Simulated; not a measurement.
# Mo: from a guess to a relaxed structure, part 2 of 3

Where does this trial cell of Mo go when cell and atoms are let free?

DFT PBE, scalar-relativistic, plane waves, PAW. The steps go on from the part before.

### 3 Rough relaxation on the coarse mesh

Contents of input.yaml:

```yaml
crystal:
  lattice:
    - [4.377744, 0.0, 0.0]
    - [-2.188872, 3.791237, 0.0]
    - [0.0, 0.0, 14.0]
  atoms:
    - { symbol: Mo, position: [0.66666667, 0.33333333, 0.5] }
    - { symbol: Mo, position: [0.33333333, 0.66666667, 0.5] }
  periodic: [true, true, false]
basis:
  ecutwfc: 420
kpoints:
  mp_grid: { grid: [6, 6, 1] }
hamiltonian:
  xc: pbe
scf:
  occupations: { method: gaussian, width: 0.1 }
  lower_state_search: "off"
output:
  forces: true
  stress: true
  eigenvalues: true
relax:
  adjacent_minimum: "off"
  f_tol: 0.04
  max_steps: 70
  cell: { stress_2d_tol: 0.16 }
```

Launch:

```console
dft run input.yaml --threads 1 --pin off --max-ram 2048MiB --backend cpu --events-out ev --progress --plain --runs-dir out
```

What it wrote:

```text
Warning: crystal.periodic: the lattice vector that does not repeat stood 0.000° off the slab's normal, 14.000 Å along it as the deck builds it. The run solves the slab on a vector along the normal, 23.800 Å long, with every atom where it was (on the deck's vector they left 14.00 Å outside them, and the widest stretch free of ions among them is 0.00 Å). A fractional position that the run reports is one of the run's cell, which starts as this one, and not of the deck's: it goes into a deck with that cell's vectors. The slab on that cell runs as it stands in a deck that lists each atom with its symbol and moment, types crystal.periodic and leaves out crystal.checkpoint, crystal.saddle_side, crystal.structure_sha256, crystal.space_group, crystal.setting, crystal.reduce_to_primitive, crystal.supercell, crystal.defects and each atom's wyckoff. Where those keys changed the vectors of the plane, lay the indices of each lattice_plane and lattice_line anew on these rows. Along the normal they count this vector already. An outside_sphere can name other atoms there (type this run's as sites). In the order of the run's atom list the slab is: crystal.lattice: [[4.377744, 0.0, 0.0], [-2.188872, 3.791237, 0.0], [0.0, -0.0, 23.8]]; position: [0.6666666700000001, 0.33333333, 0.2941176470588235]; position: [0.33333333000000004, 0.66666667, 0.2941176470588235];
Warning: RAYON_NUM_THREADS=1 ignored (pool sized by the plan → 1); use --threads N
crystal.periodic: the lattice vector that does not repeat stood 0.000° off the slab's normal, 14.000 Å along it as the deck builds it. The run solves the slab on a vector along the normal, 23.800 Å long, with every atom where it was (on the deck's vector they left 14.00 Å outside them, and the widest stretch free of ions among them is 0.00 Å). A fractional position that the run reports is one of the run's cell, which starts as this one, and not of the deck's: it goes into a deck with that cell's vectors. The slab on that cell runs as it stands in a deck that lists each atom with its symbol and moment, types crystal.periodic and leaves out crystal.checkpoint, crystal.saddle_side, crystal.structure_sha256, crystal.space_group, crystal.setting, crystal.reduce_to_primitive, crystal.supercell, crystal.defects and each atom's wyckoff. Where those keys changed the vectors of the plane, lay the indices of each lattice_plane and lattice_line anew on these rows. Along the normal they count this vector already. An outside_sphere can name other atoms there (type this run's as sites). In the order of the run's atom list the slab is: crystal.lattice: [[4.377744, 0.0, 0.0], [-2.188872, 3.791237, 0.0], [0.0, -0.0, 23.8]]; position: [0.6666666700000001, 0.33333333, 0.2941176470588235]; position: [0.33333333000000004, 0.66666667, 0.2941176470588235];
Engine: dft, x86_64-unknown-linux-gnu
Pseudopotentials: kind: paw
Pseudopotential: Mo, paw, valence charge 14, recommended cutoff 420 eV (normal), Mo.paw
Functional definition: PBE
  parameter kappa = 0.804
  parameter beta = 0.06672455060314922
  exchange = pbe_x(kappa = kappa, mu = beta*pi^2/3)
  correlation = pbe_c(beta = beta)
Crystal: 2 atoms, lattice volume = 395.010 Å³
Basis set: ecut = 420 eV, 7765 PW (Γ), exchange–correlation on 60×60×320 points (8 copies of the dense FFT grid, shifted against one another)
Bands: 18, of which v1, the nominal top of the filled ones, is band 14 counted from 1 (13 counted from 0)
Symmetry: 24 space group operations
Space group: P6/mmm (ITA 191), of the structure as read, at distance tolerance 7.3e-5 Å
k-points: 7 of 36
Non-local potential: Mo, projectors of the file, l = 0: 3, l = 1: 2, l = 2: 2, l = 3: 1
PAW form: soft (Blöchl's): semilocal exchange-correlation on the pseudo side does not see the compensation charge
PAW one-centre angular grid: Mo, 590 points (default); XC on 64 Gauss nodes
Initial density: superposition of atomic densities (neutral atoms: chi_scale 0, normalization atom), corrected by the library's trained network
Initial wavefunctions: pseudopotential atomic-orbital guess
Functional: x = pbe(κ = 0.804, μ = 0.2195149727645171), c = pbe(β = 0.06672455060314922)
SCF iter   1: F=—  HF=-9905.277816 eV  |F-HF|=—  |Δ(HF+E_count)|=         —  Δρ=5.73e-3  dr2=1.29e-1  ethr=1.77e-3  ⟨swp⟩=8.7  Hψ=817  notcnv=0
preconditioner: auto → LDOS  [insulator: Δε(μ)=0.179 eV  Ē_g=2.565 eV  σ=0.100 eV  W_gap=0.78  n_scr=42 (ndim 8)  ℏωp=6.5 eV  f_vac=0.784  D(μ)=0.93/eV (n_scr^D=4)  ε∞_Penn≈7.4  β→1.0]
SCF iter   2: F=—  HF=-9905.255276 eV  |F-HF|=—  |Δ(HF+E_count)|=   2.25e-2  Δρ=2.99e-3  dr2=2.47e-2  ethr=4.61e-4  ⟨swp⟩=3.3  Hψ=365  notcnv=0
SCF iter   3: F=—  HF=-9905.249246 eV  |F-HF|=—  |Δ(HF+E_count)|=   6.03e-3  Δρ=3.55e-4  dr2=5.25e-4  ethr=8.80e-5  ⟨swp⟩=3.6  Hψ=274  notcnv=0
SCF iter   4: F=—  HF=-9905.249607 eV  |F-HF|=—  |Δ(HF+E_count)|=   3.62e-4  Δρ=1.14e-4  dr2=6.61e-5  ethr=1.87e-6  ⟨swp⟩=4.4  Hψ=306  notcnv=0
SCF iter   5: F=—  HF=-9905.249786 eV  |F-HF|=—  |Δ(HF+E_count)|=   1.78e-4  Δρ=3.20e-5  dr2=4.56e-6  ethr=2.36e-7  ⟨swp⟩=3.1  Hψ=252  notcnv=0
iter 6 did not close the SCF: its close was put off until two iterations running show no level that it waits for move by more than its bar (scf_convergence_deferred on its scf_iter line)
SCF iter   6: F=-9905.249791 eV  HF=-9905.249791 eV  |F-HF|=3.04e-7  |Δ(HF+E_count)|=   5.46e-6  Δρ=4.13e-6  dr2=7.12e-8  ethr=3.57e-10  ⟨swp⟩=10.0  Hψ=987  notcnv=0
SCF iter   7: F=-9905.249791 eV  HF=-9905.249791 eV  |F-HF|=6.30e-9  |Δ(HF+E_count)|=   3.25e-7  Δρ=8.72e-7  dr2=5.63e-9  ethr=2.54e-10  ⟨swp⟩=3.9  Hψ=506  notcnv=0
SCF 1 converged in 7 iterations: F = -9905.249791 eV  dr2 = 5.63e-9
relax step   1: F+E_penalty+E_count = -9905.24979138 eV  Δ(F+E_penalty+E_count) = +0.000e0 eV  max|allowed force component| = 3.701e-16 eV/Å  Δτ_max = 0.0000 Å  P = -7.552 N/m  Ω = 395.010 Å³  fix = [c, alpha, beta]  reactions: c -0.000 N/m  (7 SCF iters, dr2 threshold 1.00e-7 eV, accepted)
Crystal: 2 atoms, lattice volume = 357.435 Å³
Basis set: ecut = 420 eV, 6901 PW (Γ), exchange–correlation on 60×60×320 points (8 copies of the dense FFT grid, shifted against one another)
Initial density: handed on by an earlier stage of this run
Initial wavefunctions: those handed on with the density
iter 1 solved again at ethr=5.06e-5 eV; its pass at ethr=3.10e-3 eV (dr2=1.42e-2 eV) is discarded
SCF iter   1: F=—  HF=-9905.851343 eV  |F-HF|=—  |Δ(HF+E_count)|=         —  Δρ=1.51e-3  dr2=1.44e-2  ethr=5.06e-5  ⟨swp⟩=3.0  Hψ=1097  notcnv=0
preconditioner: auto → LDOS  [metal: Δε(μ)=0.070 eV  Ē_g=3.093 eV  σ=0.100 eV  W_gap=0.37  n_scr=30 (ndim 8)  ℏωp=6.8 eV  f_vac=0.780  D(μ)=1.66/eV (n_scr^D=6)  β→1.0]
SCF iter   2: F=—  HF=-9905.848098 eV  |F-HF|=—  |Δ(HF+E_count)|=   3.24e-3  Δρ=6.36e-4  dr2=8.78e-4  ethr=5.06e-5  ⟨swp⟩=2.7  Hψ=188  notcnv=0
SCF iter   3: F=—  HF=-9905.848649 eV  |F-HF|=—  |Δ(HF+E_count)|=   5.51e-4  Δρ=1.47e-4  dr2=1.17e-4  ethr=3.14e-6  ⟨swp⟩=3.7  Hψ=257  notcnv=0
SCF iter   4: F=—  HF=-9905.848786 eV  |F-HF|=—  |Δ(HF+E_count)|=   1.37e-4  Δρ=4.32e-5  dr2=1.13e-5  ethr=4.17e-7  ⟨swp⟩=3.1  Hψ=226  notcnv=0
SCF iter   5: F=—  HF=-9905.848786 eV  |F-HF|=—  |Δ(HF+E_count)|=   3.60e-7  Δρ=1.58e-5  dr2=1.88e-6  ethr=4.04e-8  ⟨swp⟩=3.6  Hψ=282  notcnv=0
SCF iter   6: F=-9905.848786 eV  HF=-9905.848786 eV  |F-HF|=9.85e-8  |Δ(HF+E_count)|=   2.53e-7  Δρ=3.11e-6  dr2=6.28e-8  ethr=7.14e-10  ⟨swp⟩=9.0  Hψ=823  notcnv=0
SCF 2 converged in 6 iterations: F = -9905.848786 eV  dr2 = 6.28e-8
relax step   2: F+E_penalty+E_count = -9905.84878631 eV  Δ(F+E_penalty+E_count) = -5.990e-1 eV  max|allowed force component| = 3.886e-16 eV/Å  Δτ_max = 0.0000 Å  P = -4.131 N/m  Ω = 357.435 Å³  energy of the carried Pulay correction = +7.146e-4 eV  fix = [c, alpha, beta]  reactions: c -0.000 N/m  (6 SCF iters, dr2 threshold 2.00e-7 eV, accepted)
Crystal: 2 atoms, lattice volume = 321.738 Å³
Basis set: ecut = 420 eV, 6367 PW (Γ), exchange–correlation on 60×60×320 points (8 copies of the dense FFT grid, shifted against one another)
iter 1 solved again at ethr=1.36e-4 eV; its pass at ethr=3.10e-3 eV (dr2=3.82e-2 eV) is discarded
SCF iter   1: F=—  HF=-9905.954260 eV  |F-HF|=—  |Δ(HF+E_count)|=         —  Δρ=2.26e-3  dr2=3.81e-2  ethr=1.36e-4  ⟨swp⟩=3.0  Hψ=1137  notcnv=0
preconditioner: auto → LDOS  [insulator: Δε(μ)=0.197 eV  Ē_g=3.723 eV  σ=0.100 eV  W_gap=0.84  n_scr=12 (ndim 8)  ℏωp=7.2 eV  f_vac=0.782  D(μ)=0.83/eV (n_scr^D=4)  ε∞_Penn≈4.7  β→1.0]
SCF iter   2: F=—  HF=-9905.941379 eV  |F-HF|=—  |Δ(HF+E_count)|=   1.29e-2  Δρ=7.66e-4  dr2=1.54e-3  ethr=1.36e-4  ⟨swp⟩=2.7  Hψ=212  notcnv=0
SCF iter   3: F=—  HF=-9905.942230 eV  |F-HF|=—  |Δ(HF+E_count)|=   8.51e-4  Δρ=2.42e-4  dr2=3.86e-4  ethr=5.51e-6  ⟨swp⟩=3.0  Hψ=257  notcnv=0
SCF iter   4: F=—  HF=-9905.942139 eV  |F-HF|=—  |Δ(HF+E_count)|=   9.07e-5  Δρ=7.55e-5  dr2=2.13e-5  ethr=1.38e-6  ⟨swp⟩=3.3  Hψ=236  notcnv=0
SCF iter   5: F=—  HF=-9905.942294 eV  |F-HF|=—  |Δ(HF+E_count)|=   1.55e-4  Δρ=1.40e-5  dr2=7.31e-7  ethr=7.61e-8  ⟨swp⟩=3.1  Hψ=252  notcnv=0
iter 6 did not close the SCF: its close was put off until two iterations running show no level that it waits for move by more than its bar (scf_convergence_deferred on its scf_iter line)
SCF iter   6: F=-9905.942295 eV  HF=-9905.942295 eV  |F-HF|=6.26e-8  |Δ(HF+E_count)|=   6.58e-7  Δρ=2.06e-6  dr2=1.43e-8  ethr=7.14e-10  ⟨swp⟩=11.7  Hψ=802  notcnv=0
SCF iter   7: F=-9905.942295 eV  HF=-9905.942295 eV  |F-HF|=3.15e-9  |Δ(HF+E_count)|=   6.40e-8  Δρ=3.65e-7  dr2=3.46e-10  ethr=5.09e-11  ⟨swp⟩=2.6  Hψ=462  notcnv=0
SCF 3 converged in 7 iterations: F = -9905.942295 eV  dr2 = 3.46e-10
relax step   3: F+E_penalty+E_count = -9905.94229469 eV  Δ(F+E_penalty+E_count) = -9.351e-2 eV  max|allowed force component| = 2.961e-16 eV/Å  Δτ_max = 0.0000 Å  P = +3.041 N/m  Ω = 321.738 Å³  energy of the carried Pulay correction = +1.463e-3 eV  fix = [c, alpha, beta]  reactions: c +0.000 N/m  (7 SCF iters, dr2 threshold 2.00e-7 eV, accepted)
Crystal: 2 atoms, lattice volume = 334.159 Å³
Basis set: ecut = 420 eV, 6547 PW (Γ), exchange–correlation on 60×60×320 points (8 copies of the dense FFT grid, shifted against one another)
iter 1 solved again at ethr=2.39e-5 eV; its pass at ethr=3.10e-3 eV (dr2=6.68e-3 eV) is discarded
SCF iter   1: F=—  HF=-9905.990309 eV  |F-HF|=—  |Δ(HF+E_count)|=         —  Δρ=9.27e-4  dr2=6.82e-3  ethr=2.39e-5  ⟨swp⟩=3.4  Hψ=1052  notcnv=0
preconditioner: auto → Resta (q_TF=auto, 1.805 Å⁻¹)  ε∞=5.1  [insulator: Δε(μ)=0.384 eV  Ē_g=3.455 eV  σ=0.100 eV  W_gap=0.99  n_scr=18 (ndim 8)  ℏωp=7.0 eV  f_vac=0.787  D(μ)=0.07/eV (n_scr^D=0)  ε∞_Penn≈5.1  vacuum switching on, ρ_ref=8.7e-4 e/Å³]
SCF iter   2: F=—  HF=-9905.988666 eV  |F-HF|=—  |Δ(HF+E_count)|=   1.64e-3  Δρ=4.60e-4  dr2=2.08e-3  ethr=2.39e-5  ⟨swp⟩=2.3  Hψ=152  notcnv=0
SCF iter   3: F=—  HF=-9905.987978 eV  |F-HF|=—  |Δ(HF+E_count)|=   6.88e-4  Δρ=1.00e-4  dr2=1.71e-4  ethr=7.44e-6  ⟨swp⟩=3.0  Hψ=204  notcnv=0
SCF iter   4: F=—  HF=-9905.988093 eV  |F-HF|=—  |Δ(HF+E_count)|=   1.15e-4  Δρ=3.45e-5  dr2=2.62e-5  ethr=6.12e-7  ⟨swp⟩=2.9  Hψ=206  notcnv=0
SCF iter   5: F=—  HF=-9905.988083 eV  |F-HF|=—  |Δ(HF+E_count)|=   1.02e-5  Δρ=1.29e-5  dr2=2.14e-6  ethr=9.36e-8  ⟨swp⟩=3.0  Hψ=189  notcnv=0
iter 6 did not close the SCF: its close was put off until two iterations running show no level that it waits for move by more than its bar (scf_convergence_deferred on its scf_iter line)
SCF iter   6: F=-9905.988080 eV  HF=-9905.988080 eV  |F-HF|=1.42e-7  |Δ(HF+E_count)|=   2.50e-6  Δρ=4.50e-6  dr2=9.43e-8  ethr=7.14e-10  ⟨swp⟩=9.6  Hψ=864  notcnv=0
iter 7 did not close the SCF: its close was put off until two iterations running show no level that it waits for move by more than its bar (scf_convergence_deferred on its scf_iter line)
SCF iter   7: F=-9905.988080 eV  HF=-9905.988080 eV  |F-HF|=1.46e-8  |Δ(HF+E_count)|=   1.44e-7  Δρ=1.80e-6  dr2=1.20e-8  ethr=3.37e-10  ⟨swp⟩=4.1  Hψ=593  notcnv=0
SCF iter   8: F=-9905.988080 eV  HF=-9905.988080 eV  |F-HF|=2.52e-9  |Δ(HF+E_count)|=   1.72e-8  Δρ=4.80e-7  dr2=7.79e-10  ethr=4.30e-11  ⟨swp⟩=3.3  Hψ=550  notcnv=0
SCF 4 converged in 8 iterations: F = -9905.988080 eV  dr2 = 7.79e-10
relax step   4: F+E_penalty+E_count = -9905.98808025 eV  Δ(F+E_penalty+E_count) = -4.579e-2 eV  max|allowed force component| = 5.551e-16 eV/Å  Δτ_max = 0.0000 Å  P = -0.081 N/m  Ω = 334.159 Å³  energy of the carried Pulay correction = +1.194e-3 eV  fix = [c, alpha, beta]  reactions: c -0.000 N/m  (8 SCF iters, dr2 threshold 2.00e-7 eV, accepted)
Basis set: ecut = 420 eV, 6547 PW (Γ), exchange–correlation on 54×54×320 points (8 copies of the dense FFT grid, shifted against one another)
Initial wavefunctions: pseudopotential atomic-orbital guess (no wavefunctions were taken with the density)
iter 1 solved again at ethr=1.61e-7 eV; its pass at ethr=3.10e-3 eV (dr2=4.50e-5 eV) is discarded
SCF iter   1: F=—  HF=-9905.986766 eV  |F-HF|=—  |Δ(HF+E_count)|=         —  Δρ=1.06e-4  dr2=4.86e-6  ethr=1.61e-7  ⟨swp⟩=6.6  Hψ=1514  notcnv=0
preconditioner: auto → LDOS  [insulator: Δε(μ)=0.301 eV  Ē_g=3.465 eV  σ=0.100 eV  W_gap=0.97  n_scr=18 (ndim 8)  ℏωp=7.0 eV  f_vac=0.786  D(μ)=0.19/eV (n_scr^D=2)  ε∞_Penn≈5.1  β→1.0]
SCF iter   2: F=—  HF=-9905.986802 eV  |F-HF|=—  |Δ(HF+E_count)|=   3.62e-5  Δρ=1.39e-5  dr2=3.07e-7  ethr=1.74e-8  ⟨swp⟩=2.6  Hψ=237  notcnv=0
SCF iter   3: F=—  HF=-9905.986835 eV  |F-HF|=—  |Δ(HF+E_count)|=   3.30e-5  Δρ=4.19e-6  dr2=5.54e-8  ethr=1.10e-9  ⟨swp⟩=3.6  Hψ=294  notcnv=0
SCF iter   4: F=—  HF=-9905.986835 eV  |F-HF|=—  |Δ(HF+E_count)|=   1.14e-8  Δρ=4.53e-7  dr2=3.51e-10  ethr=1.98e-10  ⟨swp⟩=4.0  Hψ=327  notcnv=0
SCF iter   5: F=-9905.986835 eV  HF=-9905.986835 eV  |F-HF|=1.46e-10  |Δ(HF+E_count)|=  6.89e-10  Δρ=6.46e-8  dr2=8.12e-12  ethr=1.00e-12  ⟨swp⟩=12.0  Hψ=732  notcnv=0
SCF 5 converged in 5 iterations: F = -9905.986835 eV  dr2 = 8.12e-12
relax step   5: F+E_penalty+E_count = -9905.98683543 eV  Δ(F+E_penalty+E_count) = +1.245e-3 eV  max|allowed force component| = 5.736e-16 eV/Å  Δτ_max = 0.0000 Å  P = -0.082 N/m  Ω = 334.159 Å³  fix = [c, alpha, beta]  reactions: c -0.000 N/m  stress off target by 8.25e-2 N/m on what of the cell is left free  SCF on the basis re-selected at this cell (its energy is not comparable with the rows above)  (5 SCF iters)
basis re-selected at this cell: Δ(F+E_penalty+E_count) = +1.245e-3 eV, ΔP = -0.002 N/m vs the last step (what re-selecting the basis moved, of the pressure what is left beyond the Pulay correction that the steps carried, after the strain that the cell walked since its last selection, with what the two solves' SCF thresholds leave and, on support functions, any second-order correction that the steps lacked; it is no measure of the basis error at this ecutwfc). The dense FFT grid was sized anew with the basis: this SCF ran on 27×27×160 points, the steps before it on 30×30×160, so part of this shift can come from that change (see relax.cell in the input reference). This SCF's stress stands 8.25e-2 N/m from its target on what of the cell is left free (relax.cell.stress_2d_tol is 1.60e-1 N/m) and its largest allowed force component is 5.74e-16 eV/Å (relax.f_tol is 4.00e-2 eV/Å): within both
SCF converged after 5 iterations
Free energy (F): -9905.986835 eV
Harris-Foulkes:  -9905.986835 eV  (|F-HF|=1.46e-10)
Internal energy: -9905.985881 eV  (E = F + TS)
E sigma→0 (E₀):  -9905.986358 eV
Entropy (-TS):   -0.000954 eV (-0.477 meV/atom)
Fermi energy:    -4.721564 eV
--- Per-component energies (eV) ---
  E_band       = -814.039963
  E_kinetic    = 885.337215
  E_local      = -29378.865541  (includes V_loc(G=0)·N_el)
  E_nonlocal   = 296.609486
  E_hartree    = 14063.964893
  E_xc         = -362.371731
  E_vxc        = -451.693202  (∫ρ·V_xc dr)
  E_paw        = -6406.254847  (= ΣΔE_a)
  E_vpaw       = -293.357598  (= ΣTr[D̂ρ^β])
  E_aug_tail   = 0.000089  (compensation charges beyond the density's cutoff)
  E_ewald      = 10995.594553
  E_smearing   = -0.000954  (= −TS)
  E_closure    = 0.000000  (closes the sum)
  Σ components = -9905.986835   (vs F -9905.986835, Δ=0.00e0)
--- Forces (eV/Å), atoms counted from 1 ---
  atom   1  Mo    -0.00000000    -0.00000000    -0.00000000
  atom   2  Mo     0.00000000     0.00000000     0.00000000
  max |Σ_I F_I| component: 7.40e-17 eV/Å
--- 2D stress c σ (N/m, compression-positive) ---
       -0.082450      -0.000000       0.000000
       -0.000000      -0.082450      -0.000000
        0.000000      -0.000000      -0.000000
  P = ½ c Tr σ = -0.0825 N/m
--- Band table (eV; the first three rows and the last of 7) ---
  k-point 0: bands = ["-65.6470", "-64.7491", "-40.5632", "-40.5632", "-39.6354", "-38.9530", "-38.3617", "-38.3617", "-8.5756", "-6.4733", "-6.4106", "-6.4106", "-5.2156", "-5.2156", "-4.5730", "-4.5730", "-3.8276", "-2.5073"]
  k-point 1: bands = ["-65.5970", "-64.8054", "-40.6149", "-40.4570", "-39.5964", "-38.9947", "-38.4632", "-38.2938", "-8.0773", "-6.7370", "-6.5951", "-6.4120", "-6.1718", "-6.0943", "-4.1747", "-3.6788", "-3.3813", "-2.4829"]
  k-point 2: bands = ["-65.4664", "-64.9487", "-40.7104", "-40.2045", "-39.4949", "-39.1013", "-38.7059", "-38.1660", "-7.9631", "-7.0024", "-6.9047", "-6.7939", "-6.5442", "-5.6253", "-4.2462", "-3.4683", "-3.0197", "-1.8379"]
  k-point 6: bands = ["-65.2123", "-65.2123", "-40.8586", "-39.4562", "-39.4562", "-39.3000", "-39.3000", "-37.9830", "-9.1528", "-7.6130", "-6.2013", "-6.2013", "-5.2193", "-5.2193", "-4.2675", "-4.2675", "-1.8697", "-1.4585"]
--- Relaxed structure (4 steps of the walk, 4 accepted, 1 SCFs on fresh bases) ---
  F+E_penalty+E_count = -9905.98683543 eV   max|allowed force component| = 5.736e-16 eV/Å   (the final SCF, on the basis selected at the relaxed cell)
  cell:  # Å, volume = 334.1587 Å³
    - [4.026452764235051, 0.0, 5.126421710237134e-83]
    - [-2.0132263821175256, 3.4870103809656285, -1.1997192115739904e-81]
    - [2.7870255774371314e-82, -7.370489144589352e-81, 23.8]
  atoms:
    - { symbol: Mo, position: [0.6666666666666667, 0.3333333333333333, 0.29411764705882354] }
    - { symbol: Mo, position: [0.33333333333333337, 0.6666666666666665, 0.29411764705882354] }
```

Run time: 14 s. Hardware: 1 thread of Intel Xeon 6975P-C (Granite Rapids), shared host; peak memory 0.51 GiB.

Relaxation path:

```
step  energy from step 1 (eV/cell)  largest force component (eV/Å)  area (Å²)
   1                        0.0000                          0.0000     16.597
   2                       -0.5990                          0.0000     15.018
   3                       -0.6925                          0.0000     13.518
   4                       -0.7383                          0.0000     14.040
   5                       -0.7370                          0.0000     14.040
```

Step 1 is the start. The plane-wave basis is chosen anew at step 5, where the geometry repeats and the energy can jump. The program itself set the box along c to 23.8 Å, to cut off the images.

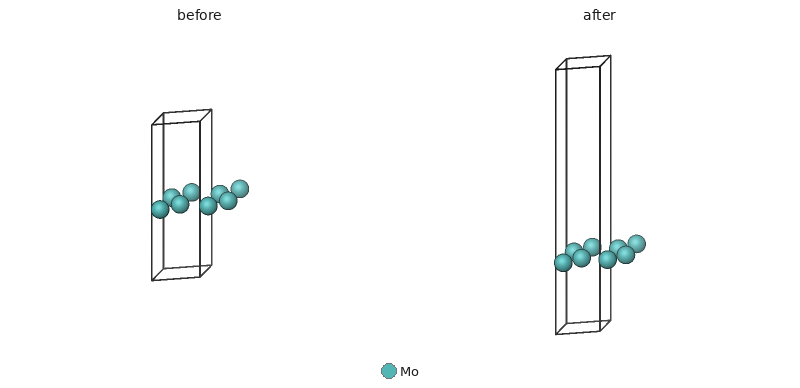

The sheet before (left) and after (right) the relaxation, at one scale.

```
                                                 before            after
                                 a (Å)            4.378            4.026
                                 b (Å)            4.378            4.026
                                 γ (°)            120.0            120.0
                        area (Å²/atom)             8.30             7.02
thickness between outermost nuclei (Å)             0.00             0.00
                 shortest distance (Å)            2.527            2.325
                           layer group  p6/mmm (No. 80)  p6/mmm (No. 80)
```

[end of part 2 of 3]
